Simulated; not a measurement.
## Molecular dynamics of TiSiH3ClOF2 (part 1 of 2)

The run: molecular dynamics of TiSiH3ClOF2. Method and program: RKS B3LYP-D4/def2-SVP.

It belongs to a series of runs on one base structure; here: dynamics from the last frame of an earlier run. Figures and captions count atoms from 1; the log counts them from 0 in places.

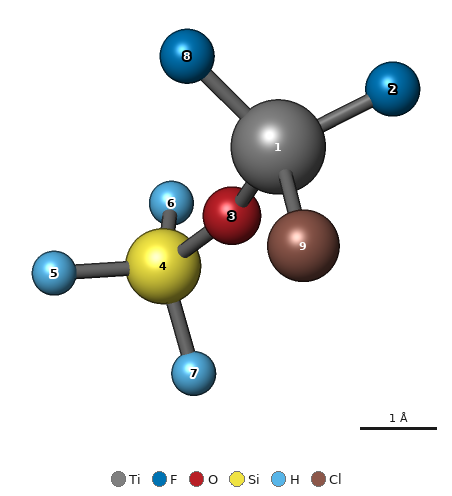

**Figure 1.** The structure as given in the input (ball-and-stick view, seen at an oblique angle; atoms are numbered from 1 in the order of the input). Sticks mark near contacts. Bond lengths as drawn: Cl–Ti 2.19 Å, F–Ti 1.73 to 1.75 Å, H–Si 1.45 to 1.52 Å, O–Si 1.68 Å and O–Ti 1.77 Å.

## The input
```yaml
crystal:
  periodic: [false, false, false]
  atoms:
    - { symbol: Ti, position_ang: [-0.062047, -0.159366, 0.112033] }
    - { symbol: F, position_ang: [-0.003727, 0.037556, 1.847988] }
    - { symbol: O, position_ang: [1.37321, -0.988554, -0.501085] }
    - { symbol: Si, position_ang: [2.743074, -1.475417, -1.336696] }
    - { symbol: H, position_ang: [2.619069, -1.047851, -2.793522] }
    - { symbol: H, position_ang: [3.903894, -0.858489, -0.72872] }
    - { symbol: H, position_ang: [2.746209, -2.969767, -1.409551] }
    - { symbol: F, position_ang: [0.011066, 1.39385, -0.651534] }
    - { symbol: Cl, position_ang: [-1.875535, -1.302925, -0.350244] }
basis:
  gaussian: { orbitals: def2-SVP }
hamiltonian:
  xc: b3lyp
  dispersion: d4
md:
  timestep: 0.25
  n_steps: 150
  ensemble: nvt_langevin
  temperature: 700.0
  initial_velocities: maxwell_boltzmann
  seed: 812888
  friction: 0.02
```

Machine: 4 threads of Arm Neoverse V1, 24 GiB of memory available, shared host.

Launched with:
```bash
dft run input.yaml --threads 4 --pin off --max-ram 5120MiB --backend cpu --events-out ev --progress --plain --runs-dir out
```

## What the program printed
```
Engine: dft, aarch64-unknown-linux-gnu
Functional definition: B3LYP
  parameter a0 = 0.2
  parameter ax = 0.72
  parameter ac = 0.81
  exchange = (1 - a0 - ax)*slater_x + ax*b88_x + a0*exact_x
  correlation = (1 - ac)*vwn_rpa_c + ac*lyp_c
1322 factors; integrals over basis functions are off by at most 2.8e-4 eV
mean field evaluation 1: about -51028.5780 eV, gradient 7.8e1 eV
mean field evaluation 2: about -50708.4584 eV, gradient 4.2e2 eV
mean field evaluation 4: about -51037.9065 eV, gradient 2.8e1 eV
mean field evaluation 8: about -51039.6110 eV, gradient 5.4e-1 eV
mean field evaluation 16: about -51039.6411 eV, gradient 2.4e-4 eV
mean field -51039.64112741 eV, -1875.6722155208 hartree, gradient 3.0e-5 eV, S^2 0.000000; 0 other end points of the search recorded, 0 dependent functions left out
the calculation of the forces begins
reference -51039.64150695 eV, -1875.6722294690 hartree; 41, 41 occupied and 83, 83 virtual orbitals, 1322 factors
md step     0: t =     0.00 fs  T =   622.2 K  F+E_penalty+E_count = -51040.01702390 eV  E_kin = 0.723856 eV  (30 SCF iters)
these checks for a lower state are left out or cut short: starts, cluster_reference, orbital_swaps, neighbouring_geometries, increment
1322 factors; integrals over basis functions are off by at most 2.8e-4 eV
mean field -51039.64465298 eV, -1875.6723450834 hartree, gradient 2.6e-5 eV, S^2 0.000000; 0 other end points of the search recorded, 0 dependent functions left out
the calculation of the forces begins
reference -51039.64503242 eV, -1875.6723590273 hartree; 41, 41 occupied and 83, 83 virtual orbitals, 1322 factors
md step     1: t =     0.25 fs  T =   628.6 K  F+E_penalty+E_count = -51040.02034891 eV  E_kin = 0.731262 eV  (27 SCF iters)
[... from here on the SCF iterations and repeated set-up lines of each step are left out, up to the last step ...]
md step     2: t =     0.50 fs  T =   619.1 K  F+E_penalty+E_count = -51040.02106022 eV  E_kin = 0.720251 eV  (28 SCF iters)
md step     3: t =     0.75 fs  T =   611.1 K  F+E_penalty+E_count = -51040.01859702 eV  E_kin = 0.710972 eV  (28 SCF iters)
md step     4: t =     1.00 fs  T =   588.4 K  F+E_penalty+E_count = -51040.01321221 eV  E_kin = 0.684454 eV  (28 SCF iters)
md step     5: t =     1.25 fs  T =   557.3 K  F+E_penalty+E_count = -51040.00592287 eV  E_kin = 0.648332 eV  (28 SCF iters)
md step     6: t =     1.50 fs  T =   558.2 K  F+E_penalty+E_count = -51039.99747617 eV  E_kin = 0.649348 eV  (28 SCF iters)
md step     7: t =     1.75 fs  T =   586.3 K  F+E_penalty+E_count = -51039.98696288 eV  E_kin = 0.682088 eV  (27 SCF iters)
md step     8: t =     2.00 fs  T =   562.3 K  F+E_penalty+E_count = -51039.97412846 eV  E_kin = 0.654183 eV  (28 SCF iters)
md step     9: t =     2.25 fs  T =   541.3 K  F+E_penalty+E_count = -51039.96063744 eV  E_kin = 0.629705 eV  (27 SCF iters)
md step    10: t =     2.50 fs  T =   573.0 K  F+E_penalty+E_count = -51039.94582956 eV  E_kin = 0.666622 eV  (29 SCF iters)
md step    11: t =     2.75 fs  T =   577.7 K  F+E_penalty+E_count = -51039.92862350 eV  E_kin = 0.672034 eV  (28 SCF iters)
md step    12: t =     3.00 fs  T =   545.8 K  F+E_penalty+E_count = -51039.91052351 eV  E_kin = 0.634905 eV  (29 SCF iters)
md step    13: t =     3.25 fs  T =   507.1 K  F+E_penalty+E_count = -51039.89395676 eV  E_kin = 0.589876 eV  (29 SCF iters)
md step    14: t =     3.50 fs  T =   496.4 K  F+E_penalty+E_count = -51039.87958510 eV  E_kin = 0.577447 eV  (28 SCF iters)
md step    15: t =     3.75 fs  T =   500.0 K  F+E_penalty+E_count = -51039.86590575 eV  E_kin = 0.581680 eV  (29 SCF iters)
md step    16: t =     4.00 fs  T =   521.2 K  F+E_penalty+E_count = -51039.85290386 eV  E_kin = 0.606331 eV  (29 SCF iters)
md step    17: t =     4.25 fs  T =   498.5 K  F+E_penalty+E_count = -51039.84125330 eV  E_kin = 0.579889 eV  (29 SCF iters)
md step    18: t =     4.50 fs  T =   503.9 K  F+E_penalty+E_count = -51039.82955493 eV  E_kin = 0.586178 eV  (28 SCF iters)
md step    19: t =     4.75 fs  T =   490.4 K  F+E_penalty+E_count = -51039.81777386 eV  E_kin = 0.570468 eV  (29 SCF iters)
md step    20: t =     5.00 fs  T =   485.9 K  F+E_penalty+E_count = -51039.80836533 eV  E_kin = 0.565267 eV  (29 SCF iters)
md step    21: t =     5.25 fs  T =   466.8 K  F+E_penalty+E_count = -51039.80209507 eV  E_kin = 0.543018 eV  (33 SCF iters)
md step    22: t =     5.50 fs  T =   478.3 K  F+E_penalty+E_count = -51039.79796284 eV  E_kin = 0.556375 eV  (29 SCF iters)
md step    23: t =     5.75 fs  T =   468.4 K  F+E_penalty+E_count = -51039.79560210 eV  E_kin = 0.544921 eV  (29 SCF iters)
md step    24: t =     6.00 fs  T =   454.5 K  F+E_penalty+E_count = -51039.79475261 eV  E_kin = 0.528737 eV  (29 SCF iters)
md step    25: t =     6.25 fs  T =   429.9 K  F+E_penalty+E_count = -51039.79388913 eV  E_kin = 0.500120 eV  (29 SCF iters)
md step    26: t =     6.50 fs  T =   450.3 K  F+E_penalty+E_count = -51039.79325365 eV  E_kin = 0.523833 eV  (28 SCF iters)
md step    27: t =     6.75 fs  T =   444.4 K  F+E_penalty+E_count = -51039.79295767 eV  E_kin = 0.517008 eV  (29 SCF iters)
md step    28: t =     7.00 fs  T =   448.0 K  F+E_penalty+E_count = -51039.79256227 eV  E_kin = 0.521140 eV  (29 SCF iters)
md step    29: t =     7.25 fs  T =   423.6 K  F+E_penalty+E_count = -51039.79170922 eV  E_kin = 0.492759 eV  (29 SCF iters)
md step    30: t =     7.50 fs  T =   421.4 K  F+E_penalty+E_count = -51039.78984014 eV  E_kin = 0.490218 eV  (29 SCF iters)
md step    31: t =     7.75 fs  T =   406.6 K  F+E_penalty+E_count = -51039.78757359 eV  E_kin = 0.472981 eV  (29 SCF iters)
md step    32: t =     8.00 fs  T =   431.5 K  F+E_penalty+E_count = -51039.78464556 eV  E_kin = 0.501979 eV  (28 SCF iters)
md step    33: t =     8.25 fs  T =   409.2 K  F+E_penalty+E_count = -51039.78009187 eV  E_kin = 0.475983 eV  (28 SCF iters)
md step    34: t =     8.50 fs  T =   387.8 K  F+E_penalty+E_count = -51039.77457379 eV  E_kin = 0.451179 eV  (29 SCF iters)
md step    35: t =     8.75 fs  T =   392.5 K  F+E_penalty+E_count = -51039.76827834 eV  E_kin = 0.456627 eV  (29 SCF iters)
md step    36: t =     9.00 fs  T =   385.6 K  F+E_penalty+E_count = -51039.76058629 eV  E_kin = 0.448590 eV  (29 SCF iters)
md step    37: t =     9.25 fs  T =   405.8 K  F+E_penalty+E_count = -51039.75162874 eV  E_kin = 0.472074 eV  (29 SCF iters)
md step    38: t =     9.50 fs  T =   405.6 K  F+E_penalty+E_count = -51039.74232784 eV  E_kin = 0.471897 eV  (29 SCF iters)
md step    39: t =     9.75 fs  T =   409.2 K  F+E_penalty+E_count = -51039.73331087 eV  E_kin = 0.476040 eV  (29 SCF iters)
md step    40: t =    10.00 fs  T =   381.7 K  F+E_penalty+E_count = -51039.72506874 eV  E_kin = 0.444010 eV  (29 SCF iters)
md step    41: t =    10.25 fs  T =   367.3 K  F+E_penalty+E_count = -51039.71811483 eV  E_kin = 0.427335 eV  (28 SCF iters)
md step    42: t =    10.50 fs  T =   335.6 K  F+E_penalty+E_count = -51039.71242356 eV  E_kin = 0.390396 eV  (28 SCF iters)
md step    43: t =    10.75 fs  T =   331.0 K  F+E_penalty+E_count = -51039.70799904 eV  E_kin = 0.385120 eV  (28 SCF iters)
md step    44: t =    11.00 fs  T =   329.7 K  F+E_penalty+E_count = -51039.70479995 eV  E_kin = 0.383540 eV  (33 SCF iters)
md step    45: t =    11.25 fs  T =   330.5 K  F+E_penalty+E_count = -51039.70348077 eV  E_kin = 0.384453 eV  (28 SCF iters)
md step    46: t =    11.50 fs  T =   349.2 K  F+E_penalty+E_count = -51039.70365353 eV  E_kin = 0.406250 eV  (28 SCF iters)
md step    47: t =    11.75 fs  T =   343.0 K  F+E_penalty+E_count = -51039.70434878 eV  E_kin = 0.398980 eV  (29 SCF iters)
md step    48: t =    12.00 fs  T =   360.5 K  F+E_penalty+E_count = -51039.70454711 eV  E_kin = 0.419420 eV  (29 SCF iters)
md step    49: t =    12.25 fs  T =   353.6 K  F+E_penalty+E_count = -51039.70386517 eV  E_kin = 0.411381 eV  (29 SCF iters)
md step    50: t =    12.50 fs  T =   340.7 K  F+E_penalty+E_count = -51039.70403508 eV  E_kin = 0.396334 eV  (28 SCF iters)
md step    51: t =    12.75 fs  T =   376.1 K  F+E_penalty+E_count = -51039.70520045 eV  E_kin = 0.437512 eV  (29 SCF iters)
md step    52: t =    13.00 fs  T =   361.8 K  F+E_penalty+E_count = -51039.70618486 eV  E_kin = 0.420924 eV  (29 SCF iters)
md step    53: t =    13.25 fs  T =   365.3 K  F+E_penalty+E_count = -51039.70731716 eV  E_kin = 0.424920 eV  (29 SCF iters)
md step    54: t =    13.50 fs  T =   373.3 K  F+E_penalty+E_count = -51039.70880850 eV  E_kin = 0.434249 eV  (29 SCF iters)
md step    55: t =    13.75 fs  T =   392.7 K  F+E_penalty+E_count = -51039.71089301 eV  E_kin = 0.456857 eV  (29 SCF iters)
md step    56: t =    14.00 fs  T =   405.8 K  F+E_penalty+E_count = -51039.71314768 eV  E_kin = 0.472025 eV  (29 SCF iters)
md step    57: t =    14.25 fs  T =   438.3 K  F+E_penalty+E_count = -51039.71539903 eV  E_kin = 0.509949 eV  (29 SCF iters)
md step    58: t =    14.50 fs  T =   422.6 K  F+E_penalty+E_count = -51039.71841699 eV  E_kin = 0.491597 eV  (29 SCF iters)
md step    59: t =    14.75 fs  T =   444.1 K  F+E_penalty+E_count = -51039.72120277 eV  E_kin = 0.516639 eV  (29 SCF iters)
md step    60: t =    15.00 fs  T =   461.5 K  F+E_penalty+E_count = -51039.72268060 eV  E_kin = 0.536928 eV  (29 SCF iters)
md step    61: t =    15.25 fs  T =   487.1 K  F+E_penalty+E_count = -51039.72421419 eV  E_kin = 0.566715 eV  (29 SCF iters)
md step    62: t =    15.50 fs  T =   491.9 K  F+E_penalty+E_count = -51039.72543331 eV  E_kin = 0.572192 eV  (29 SCF iters)
md step    63: t =    15.75 fs  T =   436.0 K  F+E_penalty+E_count = -51039.72519936 eV  E_kin = 0.507247 eV  (28 SCF iters)
md step    64: t =    16.00 fs  T =   430.5 K  F+E_penalty+E_count = -51039.72301068 eV  E_kin = 0.500821 eV  (28 SCF iters)
md step    65: t =    16.25 fs  T =   475.6 K  F+E_penalty+E_count = -51039.71926821 eV  E_kin = 0.553228 eV  (28 SCF iters)
md step    66: t =    16.50 fs  T =   472.7 K  F+E_penalty+E_count = -51039.71611185 eV  E_kin = 0.549928 eV  (28 SCF iters)
md step    67: t =    16.75 fs  T =   505.8 K  F+E_penalty+E_count = -51039.71432343 eV  E_kin = 0.588409 eV  (32 SCF iters)
md step    68: t =    17.00 fs  T =   528.2 K  F+E_penalty+E_count = -51039.71403854 eV  E_kin = 0.614440 eV  (29 SCF iters)
md step    69: t =    17.25 fs  T =   549.9 K  F+E_penalty+E_count = -51039.71556721 eV  E_kin = 0.639714 eV  (29 SCF iters)
md step    70: t =    17.50 fs  T =   535.2 K  F+E_penalty+E_count = -51039.71817840 eV  E_kin = 0.622627 eV  (29 SCF iters)
md step    71: t =    17.75 fs  T =   540.1 K  F+E_penalty+E_count = -51039.72164960 eV  E_kin = 0.628376 eV  (28 SCF iters)
md step    72: t =    18.00 fs  T =   539.7 K  F+E_penalty+E_count = -51039.72568014 eV  E_kin = 0.627855 eV  (29 SCF iters)
md step    73: t =    18.25 fs  T =   583.4 K  F+E_penalty+E_count = -51039.73020008 eV  E_kin = 0.678635 eV  (29 SCF iters)
md step    74: t =    18.50 fs  T =   585.8 K  F+E_penalty+E_count = -51039.73479410 eV  E_kin = 0.681478 eV  (29 SCF iters)
md step    75: t =    18.75 fs  T =   578.6 K  F+E_penalty+E_count = -51039.73888441 eV  E_kin = 0.673118 eV  (29 SCF iters)
md step    76: t =    19.00 fs  T =   569.9 K  F+E_penalty+E_count = -51039.74292870 eV  E_kin = 0.662990 eV  (29 SCF iters)
md step    77: t =    19.25 fs  T =   580.3 K  F+E_penalty+E_count = -51039.74669787 eV  E_kin = 0.675142 eV  (29 SCF iters)
md step    78: t =    19.50 fs  T =   549.5 K  F+E_penalty+E_count = -51039.74866197 eV  E_kin = 0.639305 eV  (29 SCF iters)
md step    79: t =    19.75 fs  T =   557.6 K  F+E_penalty+E_count = -51039.74896420 eV  E_kin = 0.648695 eV  (29 SCF iters)
md step    80: t =    20.00 fs  T =   558.3 K  F+E_penalty+E_count = -51039.74838951 eV  E_kin = 0.649448 eV  (29 SCF iters)
md step    81: t =    20.25 fs  T =   549.8 K  F+E_penalty+E_count = -51039.74695810 eV  E_kin = 0.639655 eV  (29 SCF iters)
md step    82: t =    20.50 fs  T =   512.4 K  F+E_penalty+E_count = -51039.74496270 eV  E_kin = 0.596134 eV  (29 SCF iters)
md step    83: t =    20.75 fs  T =   524.9 K  F+E_penalty+E_count = -51039.74197655 eV  E_kin = 0.610650 eV  (29 SCF iters)
md step    84: t =    21.00 fs  T =   498.7 K  F+E_penalty+E_count = -51039.73699417 eV  E_kin = 0.580100 eV  (29 SCF iters)
md step    85: t =    21.25 fs  T =   499.6 K  F+E_penalty+E_count = -51039.73125790 eV  E_kin = 0.581256 eV  (29 SCF iters)
md step    86: t =    21.50 fs  T =   508.2 K  F+E_penalty+E_count = -51039.72490940 eV  E_kin = 0.591220 eV  (29 SCF iters)
md step    87: t =    21.75 fs  T =   487.1 K  F+E_penalty+E_count = -51039.71769774 eV  E_kin = 0.566619 eV  (29 SCF iters)
md step    88: t =    22.00 fs  T =   508.7 K  F+E_penalty+E_count = -51039.70998152 eV  E_kin = 0.591835 eV  (29 SCF iters)
md step    89: t =    22.25 fs  T =   511.7 K  F+E_penalty+E_count = -51039.70056923 eV  E_kin = 0.595255 eV  (29 SCF iters)
md step    90: t =    22.50 fs  T =   497.2 K  F+E_penalty+E_count = -51039.69004285 eV  E_kin = 0.578432 eV  (33 SCF iters)
md step    91: t =    22.75 fs  T =   480.8 K  F+E_penalty+E_count = -51039.68097694 eV  E_kin = 0.559311 eV  (29 SCF iters)
md step    92: t =    23.00 fs  T =   455.9 K  F+E_penalty+E_count = -51039.67400319 eV  E_kin = 0.530361 eV  (29 SCF iters)
md step    93: t =    23.25 fs  T =   508.8 K  F+E_penalty+E_count = -51039.66826583 eV  E_kin = 0.591944 eV  (29 SCF iters)
md step    94: t =    23.50 fs  T =   533.1 K  F+E_penalty+E_count = -51039.66308183 eV  E_kin = 0.620185 eV  (29 SCF iters)
md step    95: t =    23.75 fs  T =   516.0 K  F+E_penalty+E_count = -51039.65810815 eV  E_kin = 0.600256 eV  (28 SCF iters)
md step    96: t =    24.00 fs  T =   508.2 K  F+E_penalty+E_count = -51039.65410050 eV  E_kin = 0.591266 eV  (29 SCF iters)
md step    97: t =    24.25 fs  T =   536.0 K  F+E_penalty+E_count = -51039.65186454 eV  E_kin = 0.623552 eV  (29 SCF iters)
md step    98: t =    24.50 fs  T =   531.5 K  F+E_penalty+E_count = -51039.65007884 eV  E_kin = 0.618296 eV  (28 SCF iters)
md step    99: t =    24.75 fs  T =   563.5 K  F+E_penalty+E_count = -51039.64857816 eV  E_kin = 0.655545 eV  (28 SCF iters)
md step   100: t =    25.00 fs  T =   525.0 K  F+E_penalty+E_count = -51039.64766633 eV  E_kin = 0.610716 eV  (27 SCF iters)
md step   101: t =    25.25 fs  T =   568.2 K  F+E_penalty+E_count = -51039.64734591 eV  E_kin = 0.660976 eV  (28 SCF iters)
md step   102: t =    25.50 fs  T =   537.1 K  F+E_penalty+E_count = -51039.64787456 eV  E_kin = 0.624880 eV  (27 SCF iters)
md step   103: t =    25.75 fs  T =   555.5 K  F+E_penalty+E_count = -51039.64968078 eV  E_kin = 0.646255 eV  (28 SCF iters)
md step   104: t =    26.00 fs  T =   538.2 K  F+E_penalty+E_count = -51039.65251881 eV  E_kin = 0.626105 eV  (28 SCF iters)
md step   105: t =    26.25 fs  T =   537.6 K  F+E_penalty+E_count = -51039.65575742 eV  E_kin = 0.625376 eV  (28 SCF iters)
md step   106: t =    26.50 fs  T =   560.5 K  F+E_penalty+E_count = -51039.65908861 eV  E_kin = 0.652001 eV  (28 SCF iters)
md step   107: t =    26.75 fs  T =   529.2 K  F+E_penalty+E_count = -51039.66245492 eV  E_kin = 0.615691 eV  (28 SCF iters)
md step   108: t =    27.00 fs  T =   534.7 K  F+E_penalty+E_count = -51039.66576013 eV  E_kin = 0.621999 eV  (28 SCF iters)
md step   109: t =    27.25 fs  T =   551.4 K  F+E_penalty+E_count = -51039.66892542 eV  E_kin = 0.641459 eV  (28 SCF iters)
md step   110: t =    27.50 fs  T =   499.5 K  F+E_penalty+E_count = -51039.67166911 eV  E_kin = 0.581132 eV  (27 SCF iters)
md step   111: t =    27.75 fs  T =   501.9 K  F+E_penalty+E_count = -51039.67328528 eV  E_kin = 0.583849 eV  (28 SCF iters)
md step   112: t =    28.00 fs  T =   491.3 K  F+E_penalty+E_count = -51039.67402122 eV  E_kin = 0.571564 eV  (28 SCF iters)
md step   113: t =    28.25 fs  T =   499.4 K  F+E_penalty+E_count = -51039.67455208 eV  E_kin = 0.580984 eV  (28 SCF iters)
md step   114: t =    28.50 fs  T =   479.9 K  F+E_penalty+E_count = -51039.67457240 eV  E_kin = 0.558308 eV  (33 SCF iters)
md step   115: t =    28.75 fs  T =   519.8 K  F+E_penalty+E_count = -51039.67421377 eV  E_kin = 0.604705 eV  (28 SCF iters)
md step   116: t =    29.00 fs  T =   495.8 K  F+E_penalty+E_count = -51039.67365168 eV  E_kin = 0.576839 eV  (27 SCF iters)
md step   117: t =    29.25 fs  T =   482.3 K  F+E_penalty+E_count = -51039.67287786 eV  E_kin = 0.561092 eV  (27 SCF iters)
md step   118: t =    29.50 fs  T =   470.1 K  F+E_penalty+E_count = -51039.67289956 eV  E_kin = 0.546884 eV  (28 SCF iters)
md step   119: t =    29.75 fs  T =   497.8 K  F+E_penalty+E_count = -51039.67416034 eV  E_kin = 0.579085 eV  (28 SCF iters)
md step   120: t =    30.00 fs  T =   491.6 K  F+E_penalty+E_count = -51039.67689906 eV  E_kin = 0.571955 eV  (28 SCF iters)
md step   121: t =    30.25 fs  T =   488.5 K  F+E_penalty+E_count = -51039.68028807 eV  E_kin = 0.568348 eV  (28 SCF iters)
md step   122: t =    30.50 fs  T =   490.7 K  F+E_penalty+E_count = -51039.68314456 eV  E_kin = 0.570865 eV  (27 SCF iters)
md step   123: t =    30.75 fs  T =   478.1 K  F+E_penalty+E_count = -51039.68526256 eV  E_kin = 0.556217 eV  (28 SCF iters)
md step   124: t =    31.00 fs  T =   479.7 K  F+E_penalty+E_count = -51039.68662854 eV  E_kin = 0.558066 eV  (28 SCF iters)
md step   125: t =    31.25 fs  T =   460.0 K  F+E_penalty+E_count = -51039.68803992 eV  E_kin = 0.535173 eV  (27 SCF iters)
md step   126: t =    31.50 fs  T =   509.2 K  F+E_penalty+E_count = -51039.69119097 eV  E_kin = 0.592410 eV  (28 SCF iters)
md step   127: t =    31.75 fs  T =   540.2 K  F+E_penalty+E_count = -51039.69703986 eV  E_kin = 0.628404 eV  (28 SCF iters)
md step   128: t =    32.00 fs  T =   532.1 K  F+E_penalty+E_count = -51039.70485954 eV  E_kin = 0.619054 eV  (28 SCF iters)
md step   129: t =    32.25 fs  T =   530.1 K  F+E_penalty+E_count = -51039.71342371 eV  E_kin = 0.616719 eV  (27 SCF iters)
md step   130: t =    32.50 fs  T =   537.2 K  F+E_penalty+E_count = -51039.72288231 eV  E_kin = 0.624894 eV  (27 SCF iters)
md step   131: t =    32.75 fs  T =   524.9 K  F+E_penalty+E_count = -51039.73319911 eV  E_kin = 0.610608 eV  (27 SCF iters)
md step   132: t =    33.00 fs  T =   556.3 K  F+E_penalty+E_count = -51039.74466677 eV  E_kin = 0.647140 eV  (27 SCF iters)
md step   133: t =    33.25 fs  T =   554.1 K  F+E_penalty+E_count = -51039.75719190 eV  E_kin = 0.644578 eV  (28 SCF iters)
md step   134: t =    33.50 fs  T =   583.3 K  F+E_penalty+E_count = -51039.77064052 eV  E_kin = 0.678617 eV  (28 SCF iters)
md step   135: t =    33.75 fs  T =   557.9 K  F+E_penalty+E_count = -51039.78428571 eV  E_kin = 0.649002 eV  (28 SCF iters)
md step   136: t =    34.00 fs  T =   574.3 K  F+E_penalty+E_count = -51039.79634392 eV  E_kin = 0.668139 eV  (27 SCF iters)
md step   137: t =    34.25 fs  T =   575.1 K  F+E_penalty+E_count = -51039.80666839 eV  E_kin = 0.668981 eV  (28 SCF iters)
md step   138: t =    34.50 fs  T =   545.3 K  F+E_penalty+E_count = -51039.81465378 eV  E_kin = 0.634380 eV  (31 SCF iters)
md step   139: t =    34.75 fs  T =   541.5 K  F+E_penalty+E_count = -51039.82038775 eV  E_kin = 0.629944 eV  (28 SCF iters)
md step   140: t =    35.00 fs  T =   526.4 K  F+E_penalty+E_count = -51039.82454166 eV  E_kin = 0.612339 eV  (27 SCF iters)
md step   141: t =    35.25 fs  T =   539.6 K  F+E_penalty+E_count = -51039.82646733 eV  E_kin = 0.627700 eV  (27 SCF iters)
md step   142: t =    35.50 fs  T =   572.9 K  F+E_penalty+E_count = -51039.82608078 eV  E_kin = 0.666526 eV  (27 SCF iters)
md step   143: t =    35.75 fs  T =   570.9 K  F+E_penalty+E_count = -51039.82377599 eV  E_kin = 0.664112 eV  (27 SCF iters)
md step   144: t =    36.00 fs  T =   612.6 K  F+E_penalty+E_count = -51039.82013553 eV  E_kin = 0.712716 eV  (28 SCF iters)
md step   145: t =    36.25 fs  T =   596.2 K  F+E_penalty+E_count = -51039.81474476 eV  E_kin = 0.693563 eV  (28 SCF iters)
md step   146: t =    36.50 fs  T =   620.1 K  F+E_penalty+E_count = -51039.80726094 eV  E_kin = 0.721400 eV  (27 SCF iters)
md step   147: t =    36.75 fs  T =   625.5 K  F+E_penalty+E_count = -51039.79877152 eV  E_kin = 0.727624 eV  (28 SCF iters)
md step   148: t =    37.00 fs  T =   594.3 K  F+E_penalty+E_count = -51039.78976515 eV  E_kin = 0.691405 eV  (27 SCF iters)
```

Cost: the B3LYP-D4/def2-SVP dynamics run behind this (9 atoms in its input) took 6.7 min (wall time) on 4 threads of Arm Neoverse V1. The machine was shared, so the time is rough. The program was a development build.
